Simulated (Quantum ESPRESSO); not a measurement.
**NaP3 (Pm-3m): what goes wrong in a phonon run**

Wanted: the program's answer to mistakes in the inputs for NaP3 (Pm-3m).

Program: Quantum ESPRESSO 7.5. Level of theory: DFT LDA, scalar-relativistic, plane waves, GBRV ultrasoft pseudopotentials. Results are calculated unless marked as measured.

The structure was built from a prototype and need not be the compound's stable phase.

## (1) The structure

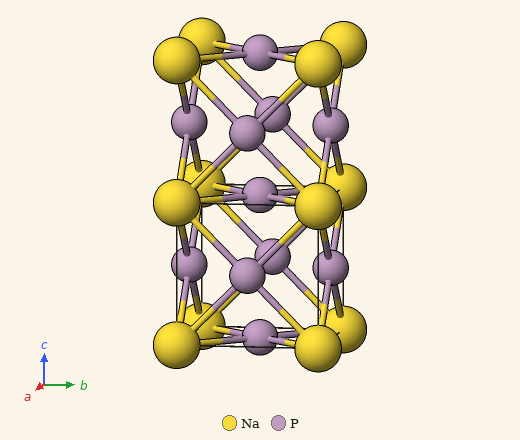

The cell as given, slightly off an axis (sodium yellow, phosphorus pink). 1×1×2 cells are drawn. Some periodic images of atoms are drawn too.

## (2) Self-consistent run for the response

The response is built on this ground state, so it is converged far tighter than an energy would need. Occupations are smeared.

File scf.in:

```
&CONTROL
  calculation = 'scf'
  prefix      = 'x'
  outdir      = './tmp'
  pseudo_dir  = './pseudo'
  tprnfor     = .true.
  tstress     = .true.
/
&SYSTEM
  ibrav       = 1
  celldm(1)   = 7.42025228
  nat         = 4
  ntyp        = 2
  ecutwfc     = 45.0
  ecutrho     = 270.0
  occupations = 'smearing'
  smearing    = 'mv'
  degauss     = 0.02
/
&ELECTRONS
  conv_thr         = 1.0d-12
  mixing_beta      = 0.7
  electron_maxstep = 100
/
ATOMIC_SPECIES
 Na     22.9898  Na.upf
 P      30.9738  P.upf
ATOMIC_POSITIONS crystal
 Na     0.000000000   0.000000000   0.000000000
 P      0.000000000   0.500000000   0.500000000
 P      0.500000000   0.500000000   0.000000000
 P      0.500000000   0.000000000   0.500000000
K_POINTS automatic
 8 8 8 0 0 0
```

Launch:

```bash
> OMP_NUM_THREADS=1 mpirun -n 4 pw.x -nk 4 -in scf.in > scf.out
```

The program printed:

```text
[banners, grids, parts of the stress and lines that vanish by symmetry left out]
Program PWSCF v.7.5
     bravais-lattice index     =            1
     lattice parameter (alat)  =       7.4203  a.u.
[...]
kinetic-energy cutoff     =      45.0000  Ry
     charge density cutoff     =     270.0000  Ry
     scf convergence threshold =      1.0E-12
[...]
Exchange-correlation=  SLA  PZ   NOGX NOGC
                           (   1   1   0   0   0   0   0)
[...]
48 Sym. Ops., with inversion, found
[...]
number of k points=    35  Marzari-Vanderbilt smearing, width (Ry)=  0.0200
[...]
End of self-consistent calculation
[...]
the Fermi energy is     9.0141 ev
!    total energy              =    -141.73022268 Ry
[...]
convergence has been achieved in   8 iterations
[...]
atom    1 type  1   force =     0.00000000    0.00000000    0.00000000
     atom    2 type  2   force =     0.00000000    0.00000000    0.00000000
     atom    3 type  2   force =     0.00000000    0.00000000    0.00000000
     atom    4 type  2   force =     0.00000000    0.00000000    0.00000000
     Total force =     0.000000     Total SCF correction =     0.000000
[...]
total   stress  (Ry/bohr**3)                   (kbar)     P=       -0.05
[...]
XML data file, charge density, pseudopotentials, collected wavefunctions

   JOB DONE.
```

It took 5.2 s on 4 MPI ranks of Arm Neoverse V2, shared host.

This step gave:

```
volume per atom   : 15.14 Å³
pressure          : -0.005 GPa
gap on the k-mesh : 0 eV
```

The cell stands at -0.005 GPa, close enough for phonons.

## (3) Zone-centre response

At q = 0 one unit cell holds all displacements; symmetry groups them into irreducible representations that are solved one by one. With smeared occupations no response to a homogeneous field can be asked.

File ph.in:

```
phonons
&INPUTPH
  prefix       = 'x'
  outdir       = './tmp'
  fildyn       = 'g.dyn'
  tr2_ph       = 1.0d-18
  alpha_mix(1) = 0.4
  nmix_ph      = 8
/
0.000000000000 0.000000000000 0.000000000000
```

Launch:

```bash
> OMP_NUM_THREADS=1 mpirun -n 4 ph.x -nk 4 -in ph.in > ph.out
```

The program printed:

```text
[banners, grids, parts of the stress and lines that vanish by symmetry left out]
[banner, memory and clock lines left out]
Program PHONON v.7.5

     ./tmp/x.save/

     IMPORTANT: XC functional enforced from input :
     Exchange-correlation= PZ
                           (   1   1   0   0   0   0   0)
     Any further DFT definition will be discarded
     Please, verify this is what you really want

     G-vector sticks info

     Reading collected, re-writing distributed wavefunctions in ./tmp/

     Number and degeneracy of irreps per q-point
       N         xq(1)         xq(2)         xq(3)   N irreps
       1   0.000000000   0.000000000   0.000000000       4
        3   3   3   3

     Calculation of q =    0.0000000   0.0000000   0.0000000

     phonons

     bravais-lattice index     =            1
     lattice parameter (alat)  =       7.4203  a.u.
     unit-cell volume          =     408.5602 (a.u.)^3
     number of atoms/cell      =            4
     number of atomic types    =            2
     kinetic-energy cut-off    =      45.0000  Ry
     charge density cut-off    =     270.0000  Ry
     convergence threshold     =      1.0E-18
     beta                      =       0.4000
     number of iterations used =            8
     Exchange-correlation= PZ
                           (   1   1   0   0   0   0   0)

     celldm(1)=    7.42025  celldm(2)=    0.00000  celldm(3)=    0.00000
     celldm(4)=    0.00000  celldm(5)=    0.00000  celldm(6)=    0.00000

     crystal axes: (cart. coord. in units of alat)
               a(1) = (  1.0000  0.0000  0.0000 )
               a(2) = (  0.0000  1.0000  0.0000 )
               a(3) = (  0.0000  0.0000  1.0000 )

     reciprocal axes: (cart. coord. in units 2 pi/alat)
               b(1) = (  1.0000  0.0000  0.0000 )
               b(2) = (  0.0000  1.0000  0.0000 )
               b(3) = (  0.0000  0.0000  1.0000 )

     Atoms inside the unit cell:

     Cartesian axes

     site n.  atom      mass           positions (alat units)
        1  Na     22.9898   tau(    1) = (    0.00000    0.00000    0.00000  )
        2  P      30.9738   tau(    2) = (    0.00000    0.50000    0.50000  )
        3  P      30.9738   tau(    3) = (    0.50000    0.50000    0.00000  )
        4  P      30.9738   tau(    4) = (    0.50000    0.00000    0.50000  )

     Computing dynamical matrix for
                    q = (   0.0000000   0.0000000   0.0000000 )

     49 Sym.Ops. (with q -> -q+G )

     G cutoff =  376.5662  (  30647 G-vectors)     FFT grid: ( 40, 40, 40)
     G cutoff =  251.0442  (  16831 G-vectors)  smooth grid: ( 32, 32, 32)

     number of k points=    35  Marzari-Vanderbilt smearing, width (Ry)=  0.0200
                       cart. coord. in units 2pi/alat
        k(    1) = (   0.0000000   0.0000000   0.0000000), wk =   0.0039062
        k(    2) = (   0.0000000   0.0000000   0.1250000), wk =   0.0234375
        k(    3) = (   0.0000000   0.0000000   0.2500000), wk =   0.0234375
        [... further k-points left out ...]

     PseudoPot. # 1 for Na read from file:
     ./pseudo/Na.upf
     Pseudo is Ultrasoft, Zval =  9.0
     Using radial grid of  819 points,  5 beta functions with:
                l(1) =   0
                l(2) =   0
                l(3) =   1
                l(4) =   1
                l(5) =   2
     Q(r) pseudized with  8 coefficients,  rinner =    1.250   1.250   1.250
                                                       1.250   1.250

     PseudoPot. # 2 for P  read from file:
     ./pseudo/P.upf
     Pseudo is Ultrasoft + core correction, Zval =  5.0
     Using radial grid of  903 points,  6 beta functions with:
                l(1) =   0
                l(2) =   0
                l(3) =   1
                l(4) =   1
                l(5) =   2
                l(6) =   2
     Q(r) pseudized with  8 coefficients,  rinner =    1.300   1.300   1.300
                                                       1.300   1.300

     Mode symmetry, O_h (m-3m)  point group:

     Atomic displacements:
     There are    4 irreducible representations

     Representation     1      3 modes -  To be done

     Representation     2      3 modes -  To be done

     Representation     3      3 modes -  To be done

     Representation     4      3 modes -  To be done

     Alpha used in Ewald sum =   2.6000

     Representation #   1 modes #   1   2   3

     Self-consistent Calculation
      iter #   1   av.it.:   5.5
      thresh= 1.000E-02 alpha_mix =  0.400 |ddv_scf|^2 =  1.653E-07
      iter #   2   av.it.:  14.7
      thresh= 4.066E-05 alpha_mix =  0.400 |ddv_scf|^2 =  1.885E-09
      iter #   3   av.it.:  15.1
      thresh= 4.342E-06 alpha_mix =  0.400 |ddv_scf|^2 =  5.398E-10
      iter #   4   av.it.:  15.6
      thresh= 2.323E-06 alpha_mix =  0.400 |ddv_scf|^2 =  1.078E-11
      iter #   5   av.it.:  16.0
      thresh= 3.283E-07 alpha_mix =  0.400 |ddv_scf|^2 =  1.678E-13
      iter #   6   av.it.:  16.1
      thresh= 4.096E-08 alpha_mix =  0.400 |ddv_scf|^2 =  4.631E-15
      iter #   7   av.it.:  16.2
      thresh= 6.805E-09 alpha_mix =  0.400 |ddv_scf|^2 =  3.865E-16
      iter #   8   av.it.:  15.8
      thresh= 1.966E-09 alpha_mix =  0.400 |ddv_scf|^2 =  8.289E-19

     End of self-consistent calculation

     Convergence has been achieved

     Representation #   2 modes #   4   5   6

     Self-consistent Calculation
      iter #   1   av.it.:   5.5
      thresh= 1.000E-02 alpha_mix =  0.400 |ddv_scf|^2 =  2.047E-07
      iter #   2   av.it.:  14.5
      thresh= 4.524E-05 alpha_mix =  0.400 |ddv_scf|^2 =  1.917E-09
      iter #   3   av.it.:  14.7
      thresh= 4.379E-06 alpha_mix =  0.400 |ddv_scf|^2 =  5.860E-10
      iter #   4   av.it.:  15.2
      thresh= 2.421E-06 alpha_mix =  0.400 |ddv_scf|^2 =  6.793E-12
      iter #   5   av.it.:  15.8
      thresh= 2.606E-07 alpha_mix =  0.400 |ddv_scf|^2 =  8.505E-14
      iter #   6   av.it.:  15.2
      thresh= 2.916E-08 alpha_mix =  0.400 |ddv_scf|^2 =  7.133E-15
[...]
End of self-consistent calculation

     Convergence has been achieved

     Representation #   3 modes #   7   8   9

     Self-consistent Calculation
[...]
End of self-consistent calculation

     Convergence has been achieved

     Representation #   4 modes #  10  11  12

     Self-consistent Calculation
[...]
iter #   2   av.it.:  13.6
      thresh= 1.332E-05 alpha_mix =  0.400 |ddv_scf|^2 =  2.810E-09
      iter #   3   av.it.:  14.0
      thresh= 5.301E-06 alpha_mix =  0.400 |ddv_scf|^2 =  2.045E-10
      iter #   4   av.it.:  14.3
      thresh= 1.430E-06 alpha_mix =  0.400 |ddv_scf|^2 =  2.725E-13
      iter #   5   av.it.:  14.1
      thresh= 5.220E-08 alpha_mix =  0.400 |ddv_scf|^2 =  4.755E-14
      iter #   6   av.it.:  14.2
      thresh= 2.181E-08 alpha_mix =  0.400 |ddv_scf|^2 =  4.578E-17
      iter #   7   av.it.:  15.3
      thresh= 6.766E-10 alpha_mix =  0.400 |ddv_scf|^2 =  3.770E-18
      iter #   8   av.it.:  14.6
      thresh= 1.942E-10 alpha_mix =  0.400 |ddv_scf|^2 =  9.094E-21

     End of self-consistent calculation

     Convergence has been achieved

     Number of q in the star =    1
     List of q in the star:
          1   0.000000000   0.000000000   0.000000000

     Diagonalizing the dynamical matrix

     q = (    0.000000000   0.000000000   0.000000000 )

 **************************************************************************
     freq (    1) =      -3.584409 [THz] =    -119.563007 [cm-1]
     freq (    2) =      -3.584409 [THz] =    -119.563007 [cm-1]
     freq (    3) =      -3.584409 [THz] =    -119.563007 [cm-1]
     freq (    4) =      -0.257032 [THz] =      -8.573678 [cm-1]
     freq (    5) =      -0.257032 [THz] =      -8.573678 [cm-1]
     freq (    6) =      -0.257032 [THz] =      -8.573678 [cm-1]
     freq (    7) =       4.796667 [THz] =     159.999579 [cm-1]
     freq (    8) =       4.796667 [THz] =     159.999579 [cm-1]
     freq (    9) =       4.796667 [THz] =     159.999579 [cm-1]
     freq (   10) =       9.198112 [THz] =     306.815983 [cm-1]
     freq (   11) =       9.198112 [THz] =     306.815983 [cm-1]
     freq (   12) =       9.198112 [THz] =     306.815983 [cm-1]
 **************************************************************************

     Mode symmetry, O_h (m-3m)  point group:

     freq (   1-   3) =       -119.6  [cm-1]   --> T_1u G_15  G_4- I
     freq (   4-   6) =         -8.6  [cm-1]   --> T_1u G_15  G_4- I
     freq (   7-   9) =        160.0  [cm-1]   --> T_2u G_25  G_5-
     freq (  10-  12) =        306.8  [cm-1]   --> T_1u G_15  G_4- I
```

Elapsed: 2.3 min, on 4 MPI ranks; 9.4 min of CPU time.

Read from the output:

```yaml
largest_acoustic_frequency_at_the_zone_centre_before_the_sum_rule: -8.57 cm⁻¹
highest_optical_zone_centre_mode_no_lo_to_term: 306.8 cm⁻¹
lowest_optical_zone_centre_mode: -119.6 cm⁻¹
```

The acoustic modes at Γ come out as far as 8.6 cm⁻¹ from zero, where they should vanish, a small numerical error. The lowest optical mode is imaginary, 120i cm⁻¹, an instability at this level and on this k mesh.

## (4) Linear response at Γ: no slash after the namelist

It starts from a fresh copy of the ground state of step 2.

File ph.in:

```
phonons
&INPUTPH
  prefix       = 'x'
  outdir       = './tmp'
  fildyn       = 'b.dyn'
  tr2_ph       = 1.0d-18
  alpha_mix(1) = 0.4
  nmix_ph      = 8

0.000000000000 0.000000000000 0.000000000000
```

The program printed:

```text
[banner, memory and clock lines left out]
Program PHONON v.7.5

 %%%%%%%%%%%%%%%%%%%%%%%%%%%%%%%%%%%%%%%%%%%%%%%%%%%%%%%%%%%%%%%%%%%%%%%%%%%%%%
     Error in routine  read_namelists (1):
      bad line in namelist &inputph: "0.000000000000 0.000000000000 0.000000000000" (error could be in the previous line)
 %%%%%%%%%%%%%%%%%%%%%%%%%%%%%%%%%%%%%%%%%%%%%%%%%%%%%%%%%%%%%%%%%%%%%%%%%%%%%%

     stopping ...
```

The job ended after 0.48 s (4 MPI ranks).

The program refused the input: “Error in routine read_namelists (1): bad line in namelist &inputph: "0.000000000000 0.000000000000 0.000000000000" (error could be in the previous line)”.

The fault: no slash after the namelist.

A Fortran namelist ends with a slash.

## (5) Self-consistent run for the response: a smearing far too narrow for the mesh

scf.in, as its differences from that of step 2:

```diff
@@ -17,8 +17,8 @@
   smearing    = 'mv'
-  degauss     = 0.02
+  degauss     = 5.0d-04
 /
 &ELECTRONS
-  conv_thr         = 1.0d-12
+  conv_thr         = 1.0d-10
   mixing_beta      = 0.7
-  electron_maxstep = 100
+  electron_maxstep = 60
 /
```

Launch:

```bash
> OMP_NUM_THREADS=1 mpirun -n 4 pw.x -nk 4 -in scf.in > scf.out
```

The program printed:

```text
[banners, grids, parts of the stress and lines that vanish by symmetry left out]
[banner, memory and clock lines left out]
Program PWSCF v.7.5

[...]
kinetic-energy cutoff     =      45.0000  Ry
     charge density cutoff     =     270.0000  Ry
     scf convergence threshold =      1.0E-10
[...]
Exchange-correlation=  SLA  PZ   NOGX NOGC
                           (   1   1   0   0   0   0   0)
[...]
48 Sym. Ops., with inversion, found
[...]
number of k points=    35  Marzari-Vanderbilt smearing, width (Ry)=  0.0005
[...]
End of self-consistent calculation
[...]
the Fermi energy is     8.9836 ev
!    total energy              =    -141.73065508 Ry
[...]
convergence has been achieved in   7 iterations
[...]
atom    1 type  1   force =     0.00000000    0.00000000    0.00000000
     atom    2 type  2   force =     0.00000000    0.00000000    0.00000000
     atom    3 type  2   force =     0.00000000    0.00000000    0.00000000
     atom    4 type  2   force =     0.00000000    0.00000000    0.00000000
     Total force =     0.000000     Total SCF correction =     0.000000
[...]
total   stress  (Ry/bohr**3)                   (kbar)     P=        0.36
[...]
XML data file, charge density, pseudopotentials, collected wavefunctions
```

It took 4.8 s on 4 MPI ranks; 19 s of CPU time.

The program raised no error, yet the settings are not those of a careful run.

The fault: a smearing far too narrow for the mesh; the pressure is 0.036 GPa against -0.005 GPa in the sound run.

With so few points the Fermi surface is sampled by chance; width and mesh have to be chosen together.

## (6) Linear response at Γ: a smearing far too narrow for the mesh

The response is run on the faulty ground state of the step before.

It starts from a fresh copy of the ground state of step 5.

ph.in, as its differences from that of step 4:

```diff
@@ -8,3 +8,4 @@
   nmix_ph      = 8
-
+  niter_ph     = 50
+/
 0.000000000000 0.000000000000 0.000000000000
```

Launch:

```bash
> OMP_NUM_THREADS=1 mpirun -n 4 ph.x -nk 4 -in ph.in > ph.out
```

The program printed:

```text
[banners, grids, parts of the stress and lines that vanish by symmetry left out]
[banner, memory and clock lines left out]
Program PHONON v.7.5

[...]
Exchange-correlation= PZ
                           (   1   1   0   0   0   0   0)
[...]
kinetic-energy cut-off    =      45.0000  Ry
     charge density cut-off    =     270.0000  Ry
     convergence threshold     =      1.0E-18
[...]
Exchange-correlation= PZ
                           (   1   1   0   0   0   0   0)
[...]
q = (   0.0000000   0.0000000   0.0000000 )
     49 Sym.Ops. (with q -> -q+G )
     G cutoff =  376.5662  (  30647 G-vectors)     FFT grid: ( 40, 40, 40)
     G cutoff =  251.0442  (  16831 G-vectors)  smooth grid: ( 32, 32, 32)
     number of k points=    35  Marzari-Vanderbilt smearing, width (Ry)=  0.0005
[...]
Mode symmetry, O_h (m-3m)  point group:
[...]
Representation #   1 modes #   1   2   3
[...]
End of self-consistent calculation
[...]
End of self-consistent calculation
     Convergence has been achieved
[...]
q = (    0.000000000   0.000000000   0.000000000 )
[...]
freq (    1) =      -3.929435 [THz] =    -131.071837 [cm-1]
     freq (    2) =      -3.929435 [THz] =    -131.071837 [cm-1]
     freq (    3) =      -3.929435 [THz] =    -131.071837 [cm-1]
     freq (    4) =      -0.223376 [THz] =      -7.451028 [cm-1]
     freq (    5) =      -0.223376 [THz] =      -7.451028 [cm-1]
     freq (    6) =      -0.223376 [THz] =      -7.451028 [cm-1]
     freq (    7) =       4.984563 [THz] =     166.267130 [cm-1]
     freq (    8) =       4.984563 [THz] =     166.267130 [cm-1]
     freq (    9) =       4.984563 [THz] =     166.267130 [cm-1]
     freq (   10) =       9.179170 [THz] =     306.184164 [cm-1]
     freq (   11) =       9.179170 [THz] =     306.184164 [cm-1]
     freq (   12) =       9.179170 [THz] =     306.184164 [cm-1]
[...]
Mode symmetry, O_h (m-3m)  point group:
     freq (   1-   3) =       -131.1  [cm-1]   --> T_1u G_15  G_4- I
     freq (   4-   6) =         -7.5  [cm-1]   --> T_1u G_15  G_4- I
     freq (   7-   9) =        166.3  [cm-1]   --> T_2u G_25  G_5-
     freq (  10-  12) =        306.2  [cm-1]   --> T_1u G_15  G_4- I
```

It took 2.3 min on 4 MPI ranks.

The program raised no error, yet the settings are not those of a careful run.

The fault: a smearing far too narrow for the mesh; the modes run from -131 to 306 cm⁻¹, where the sound run has -120 to 307 cm⁻¹.

With so few points the Fermi surface is sampled by chance; width and mesh have to be chosen together.

## (7) What came out

| Quantity | Value |
| --- | --- |
| No slash after the namelist (ph.x) | refused: Error in routine read_namelists (1): bad line in namelist &inputph: "0.000000000000 0.000000000000 0.000000000000" (error could be in the previous line) |
| A smearing far too narrow for the mesh (pw.x) | ran to the end; the pressure is 0.036 GPa against -0.005 GPa in the sound run |
| A smearing far too narrow for the mesh (ph.x) | ran to the end; the modes run from -131 to 306 cm⁻¹, where the sound run has -120 to 307 cm⁻¹ |

An error message ends the chain for no slash after the namelist. It runs on without an error for a smearing far too narrow for the mesh; there the results, not the exit status, have to be read.

[Host names and launcher messages were left out of these logs when they were recorded.]

[Logs are printed without paths, hosts, clocks, repeated set-up lines and the standing remarks that a program may print on its own settings, such as how far it seeks lower states.]

[Hosts, paths, dates, database ids (printed as entryN), source tags and the programs' standing remarks are cut or masked in the printed files.]
